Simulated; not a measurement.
# Zn: a trial structure relaxed, part 3 of 4

Aim: relax Zn from this start, graphite type (P6_3/mmc, No. 194), and see where it ends.

DFT PBE, scalar-relativistic, plane waves, PAW. The steps go on from the part before.

### 4 Rough relaxation on the coarse mesh (candidate A)

File input.yaml:

```yaml
crystal:
  lattice:
    - [4.290894835, 0.0, 0.0]
    - [-2.1454474175, 3.7160239321, 0.0]
    - [0.0, 0.0, 5.442609517]
  atoms:
    - { symbol: Zn, position: [0.0, 0.0, 0.25] }
    - { symbol: Zn, position: [0.0, 0.0, 0.75] }
    - { symbol: Zn, position: [0.3333333333, 0.6666666667, 0.75] }
    - { symbol: Zn, position: [0.6666666667, 0.3333333333, 0.25] }
basis:
  ecutwfc: 420
kpoints:
  mp_grid: { grid: [6, 6, 4] }
hamiltonian:
  xc: pbe
scf:
  occupations: { method: gaussian, width: 0.1 }
  lower_state_search: "off"
output:
  forces: true
  stress: true
  eigenvalues: true
relax:
  adjacent_minimum: "off"
  f_tol: 0.04
  max_steps: 70
  cell: { stress_tol: 0.4 }
```

Standard output:

```text
Warning: RAYON_NUM_THREADS=1 ignored (pool sized by the plan → 1); use --threads N
Engine: dft, x86_64-unknown-linux-gnu
Pseudopotentials: kind: paw
Pseudopotential: Zn, paw, valence charge 12, recommended cutoff 420 eV (normal), Zn.paw
Functional definition: PBE
  parameter kappa = 0.804
  parameter beta = 0.06672455060314922
  exchange = pbe_x(kappa = kappa, mu = beta*pi^2/3)
  correlation = pbe_c(beta = beta)
Crystal: 4 atoms, lattice volume = 86.783 Å³
Basis set: ecut = 420 eV, 1681 PW (Γ), exchange–correlation on 60×60×80 points (8 copies of the dense FFT grid, shifted against one another)
Bands: 29, of which v1, the nominal top of the filled ones, is band 24 counted from 1 (23 counted from 0)
Symmetry: 24 space group operations
Space group: P63/mmc (ITA 194), of the structure as read, at distance tolerance 4.4e-5 Å
k-points: 21 of 144
Non-local potential: Zn, projectors of the file, l = 0: 2, l = 1: 2, l = 2: 3, l = 3: 1
PAW form: soft (Blöchl's): semilocal exchange-correlation on the pseudo side does not see the compensation charge
PAW one-centre angular grid: Zn, 590 points (default); XC on 64 Gauss nodes
Initial density: superposition of atomic densities (neutral atoms: chi_scale 0, normalization atom), corrected by the library's trained network
Initial wavefunctions: pseudopotential atomic-orbital guess
Functional: x = pbe(κ = 0.804, μ = 0.2195149727645171), c = pbe(β = 0.06672455060314922)
SCF iter   1: F=—  HF=-13274.600618 eV  |F-HF|=—  |Δ(HF+E_count)|=         —  Δρ=2.44e-3  dr2=5.72e-3  ethr=1.77e-3  ⟨swp⟩=7.7  Hψ=2728  notcnv=0
preconditioner: auto → Resta (q_TF=auto, 2.472 Å⁻¹)  ε∞=9.5  [insulator: Δε(μ)=0.163 eV  Ē_g=9.460 eV  σ=0.100 eV  W_gap=0.66  n_scr=22 (ndim 8)  ℏωp=27.6 eV  f_vac=0.010  D(μ)=2.01/eV (n_scr^D=20)  ε∞_Penn≈9.5]
SCF iter   2: F=—  HF=-13274.597818 eV  |F-HF|=—  |Δ(HF+E_count)|=   2.80e-3  Δρ=1.37e-3  dr2=2.28e-3  ethr=1.19e-5  ⟨swp⟩=2.3  Hψ=1227  notcnv=0
SCF iter   3: F=—  HF=-13274.597503 eV  |F-HF|=—  |Δ(HF+E_count)|=   3.15e-4  Δρ=8.65e-4  dr2=1.09e-3  ethr=4.75e-6  ⟨swp⟩=2.0  Hψ=1042  notcnv=0  defer=1
SCF iter   4: F=—  HF=-13274.597442 eV  |F-HF|=—  |Δ(HF+E_count)|=   6.05e-5  Δρ=2.42e-4  dr2=7.15e-5  ethr=2.26e-6  ⟨swp⟩=2.3  Hψ=893  notcnv=0  defer=1
SCF iter   5: F=—  HF=-13274.597436 eV  |F-HF|=—  |Δ(HF+E_count)|=   5.78e-6  Δρ=1.26e-4  dr2=1.72e-5  ethr=1.49e-7  ⟨swp⟩=2.0  Hψ=1097  notcnv=0  defer=1
SCF iter   6: F=—  HF=-13274.597442 eV  |F-HF|=—  |Δ(HF+E_count)|=   5.29e-6  Δρ=1.16e-4  dr2=6.74e-6  ethr=3.58e-8  ⟨swp⟩=2.0  Hψ=1097  notcnv=0  defer=1
SCF iter   7: F=—  HF=-13274.597440 eV  |F-HF|=—  |Δ(HF+E_count)|=   1.68e-6  Δρ=3.99e-5  dr2=8.01e-7  ethr=1.40e-8  ⟨swp⟩=2.0  Hψ=1097  notcnv=0  defer=1
SCF iter   8: F=-13274.597440 eV  HF=-13274.597440 eV  |F-HF|=3.76e-9  |Δ(HF+E_count)|=   1.78e-7  Δρ=5.30e-6  dr2=2.07e-8  ethr=2.08e-10  ⟨swp⟩=5.1  Hψ=2938  notcnv=0
SCF 1 converged in 8 iterations: F = -13274.597440 eV  dr2 = 2.07e-8
relax step   1: F+E_penalty+E_count = -13274.59744026 eV  Δ(F+E_penalty+E_count) = +0.000e0 eV  max|allowed force component| = 1.110e-16 eV/Å  Δτ_max = 0.0000 Å  P = -0.233 GPa  Ω = 86.783 Å³  (8 SCF iters, dr2 threshold 1.00e-7 eV, accepted)
Crystal: 4 atoms, lattice volume = 84.253 Å³
Basis set: ecut = 420 eV, 1607 PW (Γ), exchange–correlation on 60×60×80 points (8 copies of the dense FFT grid, shifted against one another)
Initial density: handed on by an earlier stage of this run
Initial wavefunctions: those handed on with the density
iter 1 solved again at ethr=7.03e-6 eV; its pass at ethr=3.10e-3 eV (dr2=3.37e-3 eV) is discarded
SCF iter   1: F=—  HF=-13274.665077 eV  |F-HF|=—  |Δ(HF+E_count)|=         —  Δρ=2.22e-3  dr2=3.95e-3  ethr=7.03e-6  ⟨swp⟩=2.4  Hψ=3893  notcnv=0
preconditioner: auto → Kerker (q_TF=auto, 2.484 Å⁻¹)  [metal: Δε(μ)=0.054 eV  Ē_g=9.520 eV  σ=0.100 eV  W_gap=0.30  n_scr=22 (ndim 8)  ℏωp=28.0 eV  f_vac=0.003  D(μ)=3.93/eV (n_scr^D=22)]
SCF iter   2: F=—  HF=-13274.664465 eV  |F-HF|=—  |Δ(HF+E_count)|=   6.12e-4  Δρ=1.10e-3  dr2=1.30e-3  ethr=7.03e-6  ⟨swp⟩=2.0  Hψ=1023  notcnv=0
SCF iter   3: F=—  HF=-13274.664272 eV  |F-HF|=—  |Δ(HF+E_count)|=   1.93e-4  Δρ=7.85e-4  dr2=6.68e-4  ethr=2.70e-6  ⟨swp⟩=2.2  Hψ=1029  notcnv=0
SCF iter   4: F=—  HF=-13274.664165 eV  |F-HF|=—  |Δ(HF+E_count)|=   1.07e-4  Δρ=2.36e-4  dr2=4.14e-5  ethr=1.39e-6  ⟨swp⟩=2.1  Hψ=1078  notcnv=0
SCF iter   5: F=—  HF=-13274.664145 eV  |F-HF|=—  |Δ(HF+E_count)|=   1.99e-5  Δρ=1.09e-4  dr2=6.53e-6  ethr=8.63e-8  ⟨swp⟩=2.1  Hψ=1060  notcnv=0
SCF iter   6: F=—  HF=-13274.664142 eV  |F-HF|=—  |Δ(HF+E_count)|=   2.66e-6  Δρ=3.58e-5  dr2=1.42e-6  ethr=1.36e-8  ⟨swp⟩=2.0  Hψ=1082  notcnv=0
SCF iter   7: F=-13274.664143 eV  HF=-13274.664143 eV  |F-HF|=5.34e-8  |Δ(HF+E_count)|=   6.12e-7  Δρ=1.44e-5  dr2=2.32e-7  ethr=8.33e-10  ⟨swp⟩=7.0  Hψ=3340  notcnv=0
SCF 2 converged in 7 iterations: F = -13274.664143 eV  dr2 = 2.32e-7
relax step   2: F+E_penalty+E_count = -13274.66414264 eV  Δ(F+E_penalty+E_count) = -6.670e-2 eV  max|allowed force component| = 1.897e-16 eV/Å  Δτ_max = 0.0000 Å  P = -0.016 GPa  Ω = 84.253 Å³  energy of the carried Pulay correction = +9.739e-4 eV  (7 SCF iters, dr2 threshold 4.00e-7 eV, accepted)
Crystal: 4 atoms, lattice volume = 82.326 Å³
iter 1 solved again at ethr=1.30e-5 eV; its pass at ethr=3.10e-3 eV (dr2=6.22e-3 eV) is discarded
SCF iter   1: F=—  HF=-13274.706411 eV  |F-HF|=—  |Δ(HF+E_count)|=         —  Δρ=2.83e-3  dr2=6.46e-3  ethr=1.30e-5  ⟨swp⟩=2.2  Hψ=4245  notcnv=0
preconditioner: auto → Kerker (q_TF=auto, 2.494 Å⁻¹)  [metal: Δε(μ)=0.049 eV  Ē_g=9.617 eV  σ=0.100 eV  W_gap=0.27  n_scr=20 (ndim 8)  ℏωp=28.4 eV  f_vac=0.003  D(μ)=5.44/eV (n_scr^D=58)]
SCF iter   2: F=—  HF=-13274.705590 eV  |F-HF|=—  |Δ(HF+E_count)|=   8.21e-4  Δρ=1.60e-3  dr2=2.09e-3  ethr=1.30e-5  ⟨swp⟩=2.1  Hψ=1037  notcnv=0
SCF iter   3: F=—  HF=-13274.705425 eV  |F-HF|=—  |Δ(HF+E_count)|=   1.65e-4  Δρ=1.03e-3  dr2=1.02e-3  ethr=4.36e-6  ⟨swp⟩=2.0  Hψ=1030  notcnv=0
SCF iter   4: F=—  HF=-13274.705323 eV  |F-HF|=—  |Δ(HF+E_count)|=   1.02e-4  Δρ=2.77e-4  dr2=5.44e-5  ethr=2.13e-6  ⟨swp⟩=2.3  Hψ=1081  notcnv=0
SCF iter   5: F=—  HF=-13274.705302 eV  |F-HF|=—  |Δ(HF+E_count)|=   2.09e-5  Δρ=1.07e-4  dr2=6.72e-6  ethr=1.13e-7  ⟨swp⟩=2.5  Hψ=1110  notcnv=0
SCF iter   6: F=—  HF=-13274.705301 eV  |F-HF|=—  |Δ(HF+E_count)|=   9.38e-7  Δρ=5.27e-5  dr2=1.95e-6  ethr=1.40e-8  ⟨swp⟩=3.5  Hψ=1573  notcnv=0
SCF iter   7: F=-13274.705302 eV  HF=-13274.705302 eV  |F-HF|=8.76e-8  |Δ(HF+E_count)|=   4.96e-7  Δρ=2.18e-5  dr2=3.93e-7  ethr=8.33e-10  ⟨swp⟩=5.9  Hψ=3967  notcnv=0
SCF 3 converged in 7 iterations: F = -13274.705302 eV  dr2 = 3.93e-7
relax step   3: F+E_penalty+E_count = -13274.70530202 eV  Δ(F+E_penalty+E_count) = -4.116e-2 eV  max|allowed force component| = 4.395e-16 eV/Å  Δτ_max = 0.0000 Å  P = -0.217 GPa  Ω = 82.326 Å³  energy of the carried Pulay correction = +1.730e-3 eV  (7 SCF iters, dr2 threshold 4.00e-7 eV, accepted)
Crystal: 4 atoms, lattice volume = 80.222 Å³
Basis set: ecut = 420 eV, 1557 PW (Γ), exchange–correlation on 60×60×80 points (8 copies of the dense FFT grid, shifted against one another)
iter 1 solved again at ethr=2.29e-5 eV; its pass at ethr=3.10e-3 eV (dr2=1.10e-2 eV) is discarded
SCF iter   1: F=—  HF=-13274.757728 eV  |F-HF|=—  |Δ(HF+E_count)|=         —  Δρ=3.78e-3  dr2=1.06e-2  ethr=2.29e-5  ⟨swp⟩=2.3  Hψ=4497  notcnv=0
preconditioner: auto → Kerker (q_TF=auto, 2.504 Å⁻¹)  [metal: Δε(μ)=0.036 eV  Ē_g=9.710 eV  σ=0.100 eV  W_gap=0.20  n_scr=20 (ndim 8)  ℏωp=28.7 eV  f_vac=0.003  D(μ)=4.20/eV (n_scr^D=28)]
SCF iter   2: F=—  HF=-13274.756187 eV  |F-HF|=—  |Δ(HF+E_count)|=   1.54e-3  Δρ=1.94e-3  dr2=4.52e-3  ethr=2.20e-5  ⟨swp⟩=2.2  Hψ=926  notcnv=0
SCF iter   3: F=—  HF=-13274.755731 eV  |F-HF|=—  |Δ(HF+E_count)|=   4.56e-4  Δρ=1.42e-3  dr2=1.31e-3  ethr=9.42e-6  ⟨swp⟩=2.0  Hψ=1126  notcnv=0
SCF iter   4: F=—  HF=-13274.755114 eV  |F-HF|=—  |Δ(HF+E_count)|=   6.17e-4  Δρ=4.46e-4  dr2=1.74e-4  ethr=2.73e-6  ⟨swp⟩=3.4  Hψ=1359  notcnv=0
SCF iter   5: F=—  HF=-13274.755101 eV  |F-HF|=—  |Δ(HF+E_count)|=   1.28e-5  Δρ=1.21e-4  dr2=1.63e-5  ethr=3.63e-7  ⟨swp⟩=2.8  Hψ=1130  notcnv=0
SCF iter   6: F=—  HF=-13274.755106 eV  |F-HF|=—  |Δ(HF+E_count)|=   4.80e-6  Δρ=1.13e-4  dr2=6.21e-6  ethr=3.40e-8  ⟨swp⟩=3.5  Hψ=1516  notcnv=0
SCF iter   7: F=—  HF=-13274.755104 eV  |F-HF|=—  |Δ(HF+E_count)|=   1.36e-6  Δρ=3.40e-5  dr2=1.37e-6  ethr=1.29e-8  ⟨swp⟩=3.1  Hψ=1359  notcnv=0
SCF iter   8: F=-13274.755105 eV  HF=-13274.755105 eV  |F-HF|=1.04e-7  |Δ(HF+E_count)|=   1.64e-7  Δρ=1.25e-5  dr2=1.10e-7  ethr=8.33e-10  ⟨swp⟩=8.4  Hψ=3666  notcnv=0
SCF 4 converged in 8 iterations: F = -13274.755105 eV  dr2 = 1.10e-7
relax step   4: F+E_penalty+E_count = -13274.75510464 eV  Δ(F+E_penalty+E_count) = -4.980e-2 eV  max|allowed force component| = 2.174e-16 eV/Å  Δτ_max = 0.0000 Å  P = +0.352 GPa  Ω = 80.222 Å³  energy of the carried Pulay correction = +2.564e-3 eV  (8 SCF iters, dr2 threshold 4.00e-7 eV, accepted)
Crystal: 4 atoms, lattice volume = 81.773 Å³
Basis set: ecut = 420 eV, 1571 PW (Γ), exchange–correlation on 60×60×80 points (8 copies of the dense FFT grid, shifted against one another)
iter 1 solved again at ethr=2.79e-6 eV; its pass at ethr=3.10e-3 eV (dr2=1.34e-3 eV) is discarded
SCF iter   1: F=—  HF=-13274.755721 eV  |F-HF|=—  |Δ(HF+E_count)|=         —  Δρ=1.55e-3  dr2=1.47e-3  ethr=2.79e-6  ⟨swp⟩=3.6  Hψ=4249  notcnv=0
preconditioner: auto → Kerker (q_TF=auto, 2.496 Å⁻¹)  [metal: Δε(μ)=0.046 eV  Ē_g=9.692 eV  σ=0.100 eV  W_gap=0.25  n_scr=20 (ndim 8)  ℏωp=28.4 eV  f_vac=0.009  D(μ)=4.27/eV (n_scr^D=28)]
SCF iter   2: F=—  HF=-13274.755375 eV  |F-HF|=—  |Δ(HF+E_count)|=   3.47e-4  Δρ=4.20e-4  dr2=1.48e-4  ethr=2.79e-6  ⟨swp⟩=3.0  Hψ=1533  notcnv=0
SCF iter   3: F=—  HF=-13274.755275 eV  |F-HF|=—  |Δ(HF+E_count)|=   1.00e-4  Δρ=3.76e-4  dr2=1.27e-4  ethr=3.08e-7  ⟨swp⟩=2.1  Hψ=1131  notcnv=0
SCF iter   4: F=—  HF=-13274.755239 eV  |F-HF|=—  |Δ(HF+E_count)|=   3.51e-5  Δρ=1.17e-4  dr2=8.38e-6  ethr=2.66e-7  ⟨swp⟩=2.9  Hψ=1113  notcnv=0
SCF iter   5: F=—  HF=-13274.755243 eV  |F-HF|=—  |Δ(HF+E_count)|=   4.03e-6  Δρ=5.01e-5  dr2=9.93e-7  ethr=1.75e-8  ⟨swp⟩=2.6  Hψ=1367  notcnv=0
SCF iter   6: F=-13274.755243 eV  HF=-13274.755243 eV  |F-HF|=2.06e-7  |Δ(HF+E_count)|=   1.87e-7  Δρ=1.90e-5  dr2=2.37e-7  ethr=8.33e-10  ⟨swp⟩=7.5  Hψ=3463  notcnv=0
SCF 5 converged in 6 iterations: F = -13274.755243 eV  dr2 = 2.37e-7
relax step   5: F+E_penalty+E_count = -13274.75524306 eV  Δ(F+E_penalty+E_count) = -1.384e-4 eV  max|allowed force component| = 2.220e-16 eV/Å  Δτ_max = 0.0000 Å  P = -0.269 GPa  Ω = 81.773 Å³  energy of the carried Pulay correction = +1.912e-3 eV  (6 SCF iters, dr2 threshold 4.00e-7 eV, accepted)
Basis set: ecut = 420 eV, 1571 PW (Γ), exchange–correlation on 60×60×72 points (8 copies of the dense FFT grid, shifted against one another)
Initial wavefunctions: pseudopotential atomic-orbital guess (no wavefunctions were taken with the density)
iter 1 solved again at ethr=3.68e-7 eV; its pass at ethr=3.10e-3 eV (dr2=1.77e-4 eV) is discarded
SCF iter   1: F=—  HF=-13274.750085 eV  |F-HF|=—  |Δ(HF+E_count)|=         —  Δρ=6.55e-4  dr2=1.48e-5  ethr=3.68e-7  ⟨swp⟩=3.0  Hψ=4229  notcnv=0
preconditioner: auto → Kerker (q_TF=auto, 2.496 Å⁻¹)  [metal: Δε(μ)=0.045 eV  Ē_g=9.669 eV  σ=0.100 eV  W_gap=0.24  n_scr=20 (ndim 8)  ℏωp=28.4 eV  f_vac=0.009  D(μ)=4.28/eV (n_scr^D=28)]
SCF iter   2: F=—  HF=-13274.752617 eV  |F-HF|=—  |Δ(HF+E_count)|=   2.53e-3  Δρ=3.71e-4  dr2=1.47e-5  ethr=3.08e-8  ⟨swp⟩=2.0  Hψ=1113  notcnv=0
SCF iter   3: F=—  HF=-13274.753337 eV  |F-HF|=—  |Δ(HF+E_count)|=   7.20e-4  Δρ=1.31e-4  dr2=7.83e-7  ethr=3.06e-8  ⟨swp⟩=2.0  Hψ=1022  notcnv=0
SCF iter   4: F=—  HF=-13274.753459 eV  |F-HF|=—  |Δ(HF+E_count)|=   1.22e-4  Δρ=9.00e-6  dr2=4.43e-8  ethr=1.63e-9  ⟨swp⟩=2.0  Hψ=1110  notcnv=0
SCF iter   5: F=—  HF=-13274.753460 eV  |F-HF|=—  |Δ(HF+E_count)|=   2.60e-7  Δρ=7.26e-6  dr2=2.41e-8  ethr=9.23e-11  ⟨swp⟩=2.0  Hψ=1107  notcnv=0
SCF iter   6: F=—  HF=-13274.753460 eV  |F-HF|=—  |Δ(HF+E_count)|=   7.96e-8  Δρ=4.52e-6  dr2=7.14e-9  ethr=5.02e-11  ⟨swp⟩=2.0  Hψ=1097  notcnv=0
SCF iter   7: F=-13274.753460 eV  HF=-13274.753460 eV  |F-HF|=9.51e-9  |Δ(HF+E_count)|=   9.59e-8  Δρ=1.48e-6  dr2=1.79e-9  ethr=5.33e-12  ⟨swp⟩=4.5  Hψ=2286  notcnv=0
SCF 6 converged in 7 iterations: F = -13274.753460 eV  dr2 = 1.79e-9
relax step   6: F+E_penalty+E_count = -13274.75345968 eV  Δ(F+E_penalty+E_count) = +1.783e-3 eV  max|allowed force component| = 1.503e-16 eV/Å  Δτ_max = 0.0000 Å  P = -0.285 GPa  Ω = 81.773 Å³  stress off target by 2.87e-1 GPa  SCF on the basis re-selected at this cell (its energy is not comparable with the rows above)  (7 SCF iters)
basis re-selected at this cell: Δ(F+E_penalty+E_count) = +1.783e-3 eV, ΔP = -0.016 GPa vs the last step (what re-selecting the basis moved, of the pressure what is left beyond the Pulay correction that the steps carried, after the strain that the cell walked since its last selection, with what the two solves' SCF thresholds leave and, on support functions, any second-order correction that the steps lacked; it is no measure of the basis error at this ecutwfc). The dense FFT grid was sized anew with the basis: this SCF ran on 30×30×36 points, the steps before it on 30×30×40, so part of this shift can come from that change (see relax.cell in the input reference). This SCF's stress stands 2.87e-1 GPa from its target on what of the cell is left free (relax.cell.stress_tol is 4.00e-1 GPa) and its largest allowed force component is 1.50e-16 eV/Å (relax.f_tol is 4.00e-2 eV/Å): within both
SCF converged after 7 iterations
Free energy (F): -13274.753460 eV
Harris-Foulkes:  -13274.753460 eV  (|F-HF|=9.51e-9)
Internal energy: -13274.732055 eV  (E = F + TS)
E sigma→0 (E₀):  -13274.742757 eV
Entropy (-TS):   -0.021405 eV (-5.351 meV/atom)
Fermi energy:    6.869011 eV
--- Per-component energies (eV) ---
  E_band       = 24.740640
  E_kinetic    = 520.477962
  E_local      = -7221.224202  (includes V_loc(G=0)·N_el)
  E_nonlocal   = 2442.726207
  E_hartree    = 3027.527947
  E_xc         = -547.622045
  E_vxc        = -205.672953  (∫ρ·V_xc dr)
  E_paw        = -7298.881155  (= ΣΔE_a)
  E_vpaw       = -1566.622329  (= ΣTr[D̂ρ^β])
  E_aug_tail   = -0.001498  (compensation charges beyond the density's cutoff)
  E_ewald      = -4197.735270
  E_smearing   = -0.021405  (= −TS)
  E_closure    = -0.000000  (closes the sum)
  Σ components = -13274.753460   (vs F -13274.753460, Δ=0.00e0)
--- Forces (eV/Å), atoms counted from 1 ---
  atom   1  Zn    -0.00000000     0.00000000     0.00000000
  atom   2  Zn    -0.00000000    -0.00000000    -0.00000000
  atom   3  Zn     0.00000000     0.00000000     0.00000000
  atom   4  Zn    -0.00000000    -0.00000000    -0.00000000
  max |Σ_I F_I| component: 8.33e-17 eV/Å
--- Stress (GPa, compression-positive) ---
       -0.287216       0.000000       0.000000
       -0.000000      -0.287216       0.000000
        0.000000       0.000000      -0.279315
  P = ⅓ Tr σ = -0.2846 GPa (-2.846 kbar)
--- Band table (eV; the first three rows and the last of 21) ---
  k-point 0: bands = ["-1.5761", "-0.9955", "-0.7176", "-0.7176", "-0.4002", "-0.4002", "-0.3988", "-0.2484", "-0.2484", "0.0127", "0.0127", "0.0442", "0.0442", "0.0736", "0.0736", "0.2494", "0.2494", "0.2518", "0.3013", "0.3013", "0.5114", "5.4292", "5.4326", "8.6631", "8.6631", "9.3825", "10.2626", "10.2626", "11.8241"]
  k-point 1: bands = ["-1.1502", "-0.8616", "-0.6223", "-0.6223", "-0.4381", "-0.3783", "-0.3783", "-0.2718", "-0.2718", "-0.1339", "-0.1339", "0.0697", "0.0697", "0.1140", "0.1140", "0.2171", "0.2171", "0.2906", "0.2924", "0.2924", "0.3820", "2.5556", "8.7454", "9.0771", "9.0771", "9.6489", "10.4257", "10.4257", "12.0541"]
  k-point 2: bands = ["-0.6125", "-0.6125", "-0.3875", "-0.3875", "-0.3875", "-0.3875", "-0.3206", "-0.3206", "-0.3206", "-0.3206", "-0.0685", "-0.0685", "0.0804", "0.0804", "0.0804", "0.0804", "0.2572", "0.2572", "0.2572", "0.2572", "0.6537", "0.6537", "10.0625", "10.0625", "10.0625", "10.0625", "10.3266", "10.3266", "12.2055"]
  k-point 20: bands = ["-0.6141", "-0.6141", "-0.5203", "-0.5203", "-0.4893", "-0.4893", "-0.3705", "-0.3705", "-0.3134", "-0.3134", "-0.0725", "-0.0725", "0.1497", "0.1497", "0.2476", "0.2476", "0.2745", "0.2745", "0.4882", "0.4882", "3.0821", "3.0821", "4.0360", "4.0360", "5.6483", "5.6483", "13.8758", "13.8758", "14.5624"]
--- Relaxed structure (5 steps of the walk, 5 accepted, 1 SCFs on fresh bases) ---
  F+E_penalty+E_count = -13274.75345968 eV   max|allowed force component| = 1.503e-16 eV/Å   (the final SCF, on the basis selected at the relaxed cell)
  cell:  # Å, volume = 81.7727 Å³
    - [4.426347221529157, -7.155177721712453e-34, -4.3553255697380146e-33]
    - [-2.2131736107645783, 3.8333291398149156, 1.5310646274155694e-33]
    - [-6.313524616175205e-33, -9.470286924262808e-34, 4.819329467984854]
  atoms:
    - { symbol: Zn, position: [1.9526401535432948e-33, 2.9584981959551057e-34, 0.25000000000000006] }
    - { symbol: Zn, position: [-2.696896349602151e-33, -4.9020371568015265e-34, 0.75] }
    - { symbol: Zn, position: [0.33333333333333337, 0.6666666666666669, 0.75] }
    - { symbol: Zn, position: [0.6666666666666667, 0.33333333333333337, 0.25000000000000006] }
```

Wall time 29 s (1 thread of an x86-64 CPU, shared host); peak memory 0.51 GiB.

The steps of the relaxation:

```
step  E - E(step 1) (eV/cell)  largest force component (eV/Å)  pressure (GPa)  volume (Å³)
   1                   0.0000                          0.0000           -0.23        86.78
   2                  -0.0667                          0.0000           -0.02        84.25
   3                  -0.1079                          0.0000           -0.22        82.33
   4                  -0.1577                          0.0000            0.35        80.22
   5                  -0.1578                          0.0000           -0.27        81.77
   6                  -0.1560                          0.0000           -0.28        81.77
```

Step 1 is the start. Step 6 repeats the geometry before it on a plane-wave basis chosen anew for that cell, so its energy need not be comparable with the rows above.

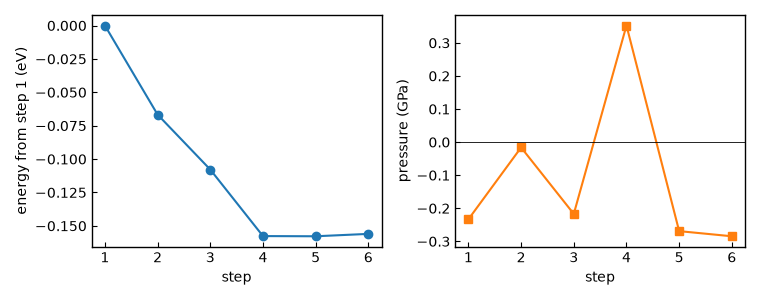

Energy and pressure along the relaxation.

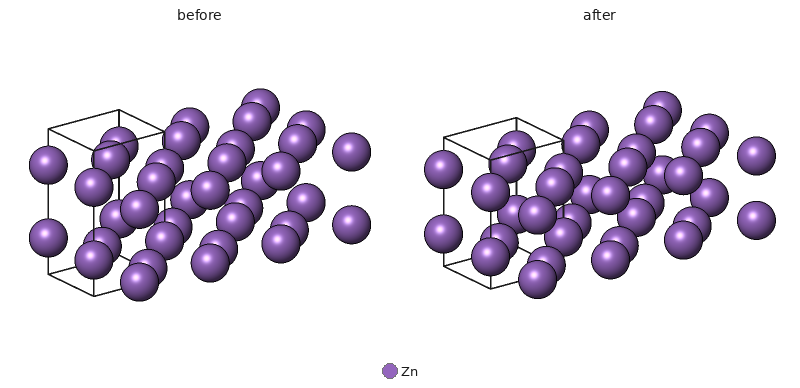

The structure before (left) and after (right) the relaxation, drawn at the same scale.

|  | before | after | change |
| --- | --- | --- | --- |
| a (Å) | 4.291 | 4.426 | +3.2 % |
| b (Å) | 4.291 | 4.426 | +3.2 % |
| c (Å) | 5.443 | 4.819 | -11.5 % |
| volume (Å³/atom) | 21.70 | 20.44 | -5.8 % |
| shortest distance (Å) | 2.477 | 2.410 | -2.7 % |
| space group (0.01 Å) | P6_3/mmc | P6_3/mmc | same |

The run keeps the 24 symmetry operations of the start, so it could not have lowered the symmetry.

[end of part 3 of 4]
